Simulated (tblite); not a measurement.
## Saddle-point search of C5H11OP

- system: C5H11OP
- method: GFN2-xTB saddle search (eigenvector following) and harmonic vibrations, gas phase (tblite 0.8.0)

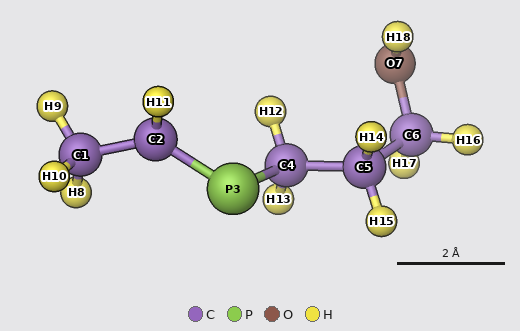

The input geometry (ball-and-stick view, seen at a tilt; atoms are numbered from 1 in the order of the input). Bond lengths as drawn: C–C 1.49 to 1.53 Å, C–H 1.09 to 1.10 Å, C–O 1.41 Å, C–P 1.73 to 1.90 Å and H–O 0.96 Å.

**The input**
```
{"job": {"xc": "GFN2-xTB", "basis": "xTB", "kind": "saddle"}, "charge": 0, "multiplicity": 1}
C     -3.585760    -0.445755     0.232362
C     -2.354627     0.347697    -0.015892
P     -0.985208     0.834454     0.930977
C      0.442740    -0.287336     0.362214
C      1.709864     0.552273     0.436564
C      2.879235    -0.154045    -0.254302
O      2.643355    -0.406295    -1.618086
H     -3.397189    -1.309386     0.870037
H     -4.022567    -0.797052    -0.704890
H     -4.319408     0.201789     0.714632
H     -2.583238     1.221395    -0.650089
H      0.215757    -0.544282    -0.671871
H      0.580007    -1.218561     0.920800
H      1.532721     1.518468    -0.046889
H      1.978642     0.745979     1.476009
H      3.792819     0.447320    -0.129859
H      3.046866    -1.134622     0.197914
H      2.425993     0.427961    -2.049631
```

The first line tells a small driver script what to run in tblite; the rest is the geometry in Å.

Launch command:
```bash
OMP_NUM_THREADS=1 python <driver script> task.json out
```

**Output**
```
step      E/eV     max force
  0    -619.80923   1.3656
  1    -620.01615   1.1855
  2    -620.20839   1.0103
  3    -620.38073   0.8516
  4    -620.60274   0.6701
  5    -620.70154   0.5822
  6    -620.85214   0.4927
  7    -620.98671   0.4282
  8    -621.10611   0.4100
  9    -621.20068   0.3555
 10    -621.27799   0.3608
 11    -621.37194   0.3029
 12    -621.44674   0.3358
 13    -621.50095   0.3767
 14    -621.54002   0.2807
 15    -621.56941   0.5041
 16    -621.55684   0.1509
 17    -621.57384   0.0926
 18    -621.59267   0.0896
 19    -621.61688   0.1043
 20    -621.62754   0.2415
 21    -621.62371   0.0577
 22    -621.63114   0.0641
 23    -621.63618   0.0756
 24    -621.64057   0.0959
 25    -621.64405   0.0695
 26    -621.64796   0.0550
 27    -621.65209   0.0723
 28    -621.65614   0.0937
 29    -621.65861   0.1532
 30    -621.66103   0.0797
 31    -621.66576   0.0863
 32    -621.66818   0.1014
 33    -621.66907   0.0748
 34    -621.66871   0.1720
 35    -621.66979   0.0255
 36    -621.67009   0.0431
 37    -621.67014   0.0137
 38    -621.67013   0.0396
 39    -621.67021   0.0030
lowest wavenumbers (cm-1): -44.6 49.4 52.5 112.2 163.4 227.7
```

**Trajectory as extended XYZ (Å, eV, eV/Å), 12 frames, from step=0 to step=39**
```
18
Properties=species:S:1:pos:R:3:forces:R:3 step=0 energy=-619.80923
C    -3.5858   -0.4458    0.2324    0.5090  -0.8530  -0.2780
C    -2.3546    0.3477   -0.0159   -0.1650   0.7250  -0.1480
P    -0.9852    0.8345    0.9310    0.5570   0.5540  -1.1170
C     0.4427   -0.2873    0.3622   -0.2750  -0.7870   0.8200
C     1.7099    0.5523    0.4366    0.0130  -0.0030  -0.0060
C     2.8792   -0.1540   -0.2543    0.0040   0.0000   0.0020
O     2.6434   -0.4063   -1.6181   -0.0130   0.0070   0.0060
H    -3.3972   -1.3094    0.8700   -0.0080   0.0110  -0.0070
H    -4.0226   -0.7971   -0.7049   -0.0020   0.0120   0.0130
H    -4.3194    0.2018    0.7146   -0.0050  -0.0190   0.0110
H    -2.5832    1.2214   -0.6501   -0.5900   0.3350   0.7080
H     0.2158   -0.5443   -0.6719   -0.0080   0.0060   0.0030
H     0.5800   -1.2186    0.9208   -0.0230   0.0150   0.0030
H     1.5327    1.5185   -0.0469    0.0070   0.0060   0.0020
H     1.9786    0.7460    1.4760   -0.0060  -0.0070   0.0000
H     3.7928    0.4473   -0.1299   -0.0060  -0.0030   0.0080
H     3.0469   -1.1346    0.1979    0.0030  -0.0020  -0.0090
H     2.4260    0.4280   -2.0496    0.0080   0.0020  -0.0110
18
Properties=species:S:1:pos:R:3:forces:R:3 step=3 energy=-620.38073
C    -3.5533   -0.4807    0.2358    0.2350  -0.3200  -0.0990
C    -2.3868    0.4033   -0.0424   -0.1400   0.6230  -0.0110
P    -0.9338    0.9418    0.6557    0.1700   0.1650  -0.8180
C     0.4542   -0.3069    0.3803   -0.2070  -0.2110   0.3040
C     1.7200    0.5440    0.4536    0.0180  -0.0490   0.0150
C     2.8748   -0.1726   -0.2375    0.0440  -0.0310  -0.0080
O     2.6265   -0.3768   -1.6083    0.0490  -0.0300  -0.0010
H    -3.3327   -1.3707    0.8227    0.1540   0.0310  -0.0920
H    -4.0632   -0.7705   -0.6864    0.1140  -0.0340   0.0530
H    -4.2496    0.1501    0.8011   -0.0470  -0.2400  -0.0130
H    -2.7373    1.2825   -0.5993   -0.4390   0.2300   0.4920
H     0.2878   -0.5878   -0.6648    0.0620  -0.1420   0.0580
H     0.5575   -1.2205    0.9692   -0.1800   0.1320   0.1440
H     1.5301    1.4984   -0.0541    0.0560  -0.0330   0.0240
H     1.9803    0.7739    1.4880    0.0200  -0.0870   0.0010
H     3.8106    0.3879   -0.0952    0.0000   0.0050  -0.0030
H     2.9947   -1.1705    0.1911    0.0770  -0.0150  -0.0300
H     2.4201    0.4751   -2.0094    0.0160   0.0060  -0.0150
18
Properties=species:S:1:pos:R:3:forces:R:3 step=7 energy=-620.98671
C    -3.4632   -0.5146    0.2160    0.0760  -0.0200   0.1370
C    -2.4576    0.5686    0.0010   -0.1520   0.2540   0.0510
P    -0.9191    1.0717    0.4463   -0.0790   0.1110  -0.4060
C     0.4009   -0.2623    0.3460   -0.0700  -0.0080  -0.0230
C     1.7044    0.5366    0.4524   -0.0030  -0.0390  -0.0060
C     2.8619   -0.2009   -0.2141    0.0350  -0.0540  -0.0100
O     2.6114   -0.4846   -1.5714    0.0560   0.0930  -0.0330
H    -3.0876   -1.4322    0.6767    0.1290   0.2330  -0.1850
H    -3.9876   -0.7563   -0.7114    0.1420  -0.0460   0.0330
H    -4.2102   -0.0640    0.8897    0.0950  -0.3220  -0.1130
H    -2.9566    1.4647   -0.3811   -0.1870   0.0250   0.3360
H     0.2967   -0.5969   -0.6931    0.0700  -0.1730   0.0470
H     0.4147   -1.1457    0.9883   -0.2310   0.2240   0.1210
H     1.5540    1.5006   -0.0516    0.0840  -0.0420   0.0100
H     1.9517    0.7523    1.4935   -0.0020  -0.0810  -0.0120
H     3.7876    0.3842   -0.1099    0.0010  -0.0320   0.0230
H     3.0026   -1.1717    0.2671    0.0520  -0.0270  -0.0400
H     2.4960    0.3505   -2.0444   -0.0140  -0.0960   0.0690
18
Properties=species:S:1:pos:R:3:forces:R:3 step=10 energy=-621.27799
C    -3.4019   -0.5251    0.2743    0.0370   0.0030   0.1040
C    -2.5169    0.6334   -0.0473    0.0430   0.1730   0.1210
P    -0.9413    1.1723    0.1652   -0.1940  -0.1140  -0.2820
C     0.3340   -0.2106    0.2598   -0.0130  -0.0430  -0.0500
C     1.6777    0.5083    0.4515   -0.0500   0.0200   0.0100
C     2.8514   -0.2321   -0.1926    0.0120  -0.0250  -0.0120
O     2.6809   -0.4606   -1.5725    0.0170   0.0460   0.0040
H    -2.8867   -1.4270    0.6133    0.0420   0.2160  -0.1660
H    -4.0449   -0.7582   -0.5818    0.2020  -0.0660   0.1000
H    -4.0721   -0.1823    1.0791    0.1420  -0.2170  -0.1450
H    -3.1084    1.4868   -0.3803   -0.0980   0.0370   0.1880
H     0.3139   -0.6334   -0.7548    0.0490  -0.0820   0.1230
H     0.2036   -1.0309    0.9758   -0.1550   0.2950  -0.0610
H     1.5984    1.5035   -0.0072    0.0680  -0.0620   0.0220
H     1.8921    0.6556    1.5131   -0.0320  -0.0360  -0.0580
H     3.7761    0.3371   -0.0131   -0.0050  -0.0570   0.0310
H     2.9597   -1.2227    0.2541    0.0010  -0.0410  -0.0120
H     2.6845    0.3859   -2.0368   -0.0660  -0.0480   0.0830
18
Properties=species:S:1:pos:R:3:forces:R:3 step=14 energy=-621.54002
C    -3.2385   -0.5126    0.3298    0.0950  -0.0040  -0.0020
C    -2.5300    0.7423   -0.0558   -0.0040  -0.0190   0.0580
P    -0.9434    1.2530   -0.1916   -0.0070  -0.1010  -0.0510
C     0.2576   -0.1706    0.1056   -0.0300  -0.0650  -0.0060
C     1.6155    0.4649    0.4531   -0.0780   0.0700   0.0230
C     2.8186   -0.2660   -0.1476   -0.0170  -0.0320   0.0210
O     2.7034   -0.4682   -1.5333   -0.0610   0.2180  -0.1660
H    -2.5677   -1.3270    0.6014    0.0170   0.1100  -0.0590
H    -3.8797   -0.8403   -0.4934    0.1030  -0.0160   0.0300
H    -3.9002   -0.2997    1.1746    0.0840  -0.0540  -0.0200
H    -3.2145    1.5589   -0.2729   -0.0280  -0.0180   0.0260
H     0.3571   -0.7130   -0.8468   -0.0510   0.0690   0.1480
H    -0.0670   -0.8832    0.8743    0.0040   0.1990  -0.1620
H     1.6272    1.4935    0.0663    0.0050  -0.0600   0.0310
H     1.7472    0.5253    1.5351   -0.0260   0.0020  -0.0290
H     3.7261    0.3148    0.0780    0.0240  -0.0430   0.0300
H     2.9342   -1.2631    0.2826   -0.0630  -0.0290   0.0050
H     2.5543    0.3912   -1.9593    0.0320  -0.2280   0.1210
18
Properties=species:S:1:pos:R:3:forces:R:3 step=17 energy=-621.57384
C    -3.1941   -0.5088    0.3565    0.0570  -0.0130  -0.0110
C    -2.5270    0.7607   -0.0456    0.0290   0.0090   0.0020
P    -0.9478    1.2616   -0.2733   -0.0520  -0.0170  -0.0130
C     0.2374   -0.1616    0.0565   -0.0090   0.0050   0.0010
C     1.5896    0.4597    0.4454   -0.0280   0.0240   0.0090
C     2.8004   -0.2760   -0.1362   -0.0180  -0.0220   0.0040
O     2.7172   -0.4574   -1.5287   -0.0290   0.0500  -0.0270
H    -2.4951   -1.2899    0.6466    0.0380   0.0510  -0.0290
H    -3.8048   -0.8764   -0.4727    0.0680  -0.0150   0.0310
H    -3.8759   -0.3121    1.1873    0.0630  -0.0390  -0.0010
H    -3.2303    1.5662   -0.2400   -0.0120  -0.0170   0.0020
H     0.3581   -0.7169   -0.8813   -0.0250   0.0360   0.0380
H    -0.1217   -0.8564    0.8189   -0.0140   0.0780  -0.0480
H     1.6196    1.4924    0.0756    0.0090  -0.0140   0.0090
H     1.6942    0.5021    1.5307   -0.0150   0.0070  -0.0170
H     3.7104    0.2896    0.1208   -0.0100  -0.0510   0.0160
H     2.8918   -1.2805    0.2831   -0.0560  -0.0190  -0.0070
H     2.5783    0.4037   -1.9437    0.0060  -0.0530   0.0390
18
Properties=species:S:1:pos:R:3:forces:R:3 step=21 energy=-621.62371
C    -3.0837   -0.5092    0.4200    0.0390   0.0200  -0.0110
C    -2.5235    0.7824   -0.0667   -0.0070  -0.0180   0.0080
P    -0.9746    1.3086   -0.4097   -0.0350  -0.0020   0.0100
C     0.1969   -0.1131   -0.0577    0.0150   0.0160   0.0060
C     1.5339    0.4616    0.4324   -0.0060   0.0090   0.0020
C     2.7432   -0.3141   -0.0977   -0.0030  -0.0180  -0.0010
O     2.7344   -0.4427   -1.4993   -0.0040   0.0110   0.0180
H    -2.3168   -1.2235    0.7070    0.0190   0.0130  -0.0190
H    -3.6973   -0.9589   -0.3632    0.0200  -0.0160  -0.0020
H    -3.7367   -0.3292    1.2754    0.0200  -0.0040   0.0100
H    -3.2767    1.5441   -0.2448   -0.0020  -0.0220   0.0010
H     0.3639   -0.6381   -1.0052   -0.0100   0.0200   0.0140
H    -0.2123   -0.8283    0.6563    0.0070   0.0320  -0.0100
H     1.6224    1.5009    0.0941    0.0080  -0.0100  -0.0030
H     1.5699    0.4705    1.5231   -0.0060   0.0180  -0.0230
H     3.6654    0.1900    0.2346   -0.0320  -0.0480   0.0020
H     2.7515   -1.3367    0.2891   -0.0350   0.0140  -0.0210
H     2.6400    0.4357   -1.8876    0.0120  -0.0150   0.0190
18
Properties=species:S:1:pos:R:3:forces:R:3 step=24 energy=-621.64057
C    -3.0276   -0.5150    0.4715    0.0050   0.0010   0.0000
C    -2.5332    0.7759   -0.0809   -0.0010  -0.0010   0.0070
P    -1.0090    1.3358   -0.4782   -0.0210  -0.0010   0.0120
C     0.1792   -0.0698   -0.1320    0.0030  -0.0010  -0.0050
C     1.5051    0.4765    0.4084    0.0240   0.0040  -0.0010
C     2.6982   -0.3522   -0.0745    0.0230  -0.0070  -0.0080
O     2.7742   -0.4117   -1.4800    0.0050   0.0470   0.0320
H    -2.2246   -1.1864    0.7628   -0.0020   0.0010  -0.0100
H    -3.6450   -1.0233   -0.2717    0.0080   0.0000   0.0010
H    -3.6578   -0.3243    1.3419    0.0080  -0.0100  -0.0080
H    -3.3186    1.5025   -0.2628    0.0010  -0.0060   0.0120
H     0.3699   -0.5619   -1.0928   -0.0050   0.0140   0.0060
H    -0.2382   -0.8117    0.5480    0.0060   0.0100  -0.0070
H     1.6417    1.5092    0.0674    0.0060  -0.0090  -0.0070
H     1.4962    0.4907    1.4995    0.0000   0.0180  -0.0160
H     3.6295    0.0670    0.3425   -0.0700  -0.0410  -0.0210
H     2.6069   -1.3912    0.2586   -0.0040   0.0650  -0.0330
H     2.7531    0.4899   -1.8277    0.0140  -0.0830   0.0460
18
Properties=species:S:1:pos:R:3:forces:R:3 step=28 energy=-621.65614
C    -2.9747   -0.5226    0.5687    0.0210   0.0260  -0.0150
C    -2.5491    0.7761   -0.0229    0.0440   0.0220  -0.0100
P    -1.0749    1.3600   -0.5593   -0.0690  -0.0380   0.0280
C     0.1612   -0.0273   -0.3280    0.0170  -0.0450  -0.0050
C     1.4416    0.4970    0.3294    0.0110  -0.0240   0.0010
C     2.6472   -0.3853   -0.0098   -0.0070   0.0270  -0.0340
O     2.9009   -0.4399   -1.3952   -0.0040   0.0510   0.0560
H    -2.1380   -1.1520    0.8563    0.0270  -0.0130  -0.0010
H    -3.5851   -1.0749   -0.1472   -0.0120  -0.0120  -0.0250
H    -3.5909   -0.3408    1.4488   -0.0120   0.0060   0.0230
H    -3.3596    1.4896   -0.1367    0.0220  -0.0140   0.0080
H     0.4107   -0.3952   -1.3323   -0.0150   0.0350   0.0690
H    -0.2471   -0.8641    0.2419    0.0310   0.0570  -0.0460
H     1.6430    1.5147   -0.0236   -0.0010  -0.0140   0.0050
H     1.3211    0.5412    1.4147    0.0050   0.0080  -0.0590
H     3.5366   -0.0198    0.5288   -0.0510  -0.0120  -0.0240
H     2.4611   -1.4192    0.2936    0.0000   0.0210  -0.0170
H     2.9960    0.4626   -1.7272   -0.0050  -0.0820   0.0450
18
Properties=species:S:1:pos:R:3:forces:R:3 step=31 energy=-621.66576
C    -2.9401   -0.5547    0.5714   -0.0120  -0.0390   0.0250
C    -2.5534    0.7761    0.0270    0.0030   0.0080   0.0000
P    -1.1085    1.4077   -0.5306   -0.0120  -0.0160   0.0090
C     0.1541    0.0325   -0.3869   -0.0020  -0.0120  -0.0090
C     1.4304    0.5410    0.2845    0.0230  -0.0060   0.0000
C     2.6090   -0.4031    0.0289   -0.0130   0.0100  -0.0130
O     2.9168   -0.5281   -1.3396   -0.0070   0.0390   0.0210
H    -2.0834   -1.1879    0.7965   -0.0670   0.0420  -0.0170
H    -3.5728   -1.0794   -0.1504    0.0390   0.0230   0.0510
H    -3.5261   -0.4220    1.4846    0.0470  -0.0220  -0.0690
H    -3.3787    1.4791   -0.0312    0.0160  -0.0130   0.0060
H     0.3988   -0.2833   -1.4077   -0.0080   0.0110   0.0200
H    -0.2329   -0.8358    0.1466    0.0070   0.0210  -0.0150
H     1.6792    1.5332   -0.1080    0.0020  -0.0170   0.0070
H     1.2770    0.6397    1.3614    0.0060   0.0030  -0.0260
H     3.4897   -0.0531    0.5892   -0.0160   0.0000  -0.0060
H     2.3667   -1.4148    0.3657   -0.0020   0.0210  -0.0120
H     3.0742    0.3531   -1.7014   -0.0050  -0.0520   0.0290
18
Properties=species:S:1:pos:R:3:forces:R:3 step=35 energy=-621.66979
C    -2.8968   -0.5827    0.5749    0.0000  -0.0050   0.0070
C    -2.5505    0.7762    0.0735   -0.0060  -0.0060   0.0040
P    -1.1361    1.4536   -0.5071    0.0060  -0.0010  -0.0020
C     0.1468    0.0921   -0.4472   -0.0060   0.0080   0.0010
C     1.4190    0.5781    0.2458    0.0130   0.0020  -0.0030
C     2.5662   -0.4188    0.0644   -0.0120  -0.0040  -0.0030
O     2.9122   -0.6131   -1.2858   -0.0090   0.0030   0.0110
H    -2.0238   -1.2018    0.7668   -0.0200   0.0150  -0.0050
H    -3.5239   -1.0974   -0.1563    0.0040   0.0030   0.0100
H    -3.4725   -0.4987    1.4977    0.0110  -0.0040  -0.0160
H    -3.3888    1.4654    0.0690    0.0030  -0.0060   0.0030
H     0.3875   -0.1724   -1.4818    0.0020   0.0000  -0.0100
H    -0.2270   -0.8040    0.0460   -0.0040  -0.0110   0.0030
H     1.7158    1.5465   -0.1706    0.0020  -0.0090   0.0030
H     1.2352    0.7185    1.3127    0.0020   0.0010   0.0010
H     3.4408   -0.0798    0.6394    0.0080   0.0020   0.0050
H     2.2734   -1.4057    0.4327   -0.0010   0.0140  -0.0040
H     3.1226    0.2440   -1.6740    0.0070  -0.0010  -0.0040
18
Properties=species:S:1:pos:R:3:forces:R:3 step=39 energy=-621.67021
C    -2.8933   -0.5926    0.5704   -0.0020  -0.0020   0.0010
C    -2.5511    0.7718    0.0826    0.0000   0.0000   0.0000
P    -1.1433    1.4604   -0.5011    0.0000   0.0000   0.0000
C     0.1469    0.1052   -0.4616    0.0000   0.0000   0.0000
C     1.4179    0.5911    0.2344   -0.0010   0.0000   0.0000
C     2.5577   -0.4177    0.0773    0.0000   0.0000   0.0000
O     2.9138   -0.6361   -1.2662    0.0000   0.0000  -0.0010
H    -2.0234   -1.2306    0.6988   -0.0020   0.0000  -0.0010
H    -3.5701   -1.0778   -0.1358    0.0010   0.0020   0.0020
H    -3.4155   -0.5215    1.5254    0.0020  -0.0010  -0.0020
H    -3.3905    1.4595    0.0956    0.0000   0.0000  -0.0010
H     0.3866   -0.1477   -1.4996    0.0000   0.0000   0.0000
H    -0.2205   -0.7981    0.0242    0.0000   0.0000   0.0000
H     1.7257    1.5509   -0.1926    0.0000   0.0010   0.0000
H     1.2269    0.7472    1.2980    0.0000   0.0000   0.0010
H     3.4305   -0.0786    0.6556    0.0000   0.0000   0.0000
H     2.2519   -1.3956    0.4576    0.0000  -0.0010   0.0000
H     3.1497    0.2104   -1.6630    0.0000   0.0010   0.0000
```

**Results in brief**

```json
{"quantity": "outcome", "value": "converged"}
{"quantity": "total energy", "value": "−621.6702 eV"}
{"quantity": "point group", "value": "C1"}
{"quantity": "hardware", "value": "1 CPU thread, shared host"}
{"quantity": "wall time", "value": "7.7 s"}
{"quantity": "peak memory", "value": "0.2 GiB"}
```

Hardware used: one thread of Arm Neoverse V1. The machine was shared with other jobs.
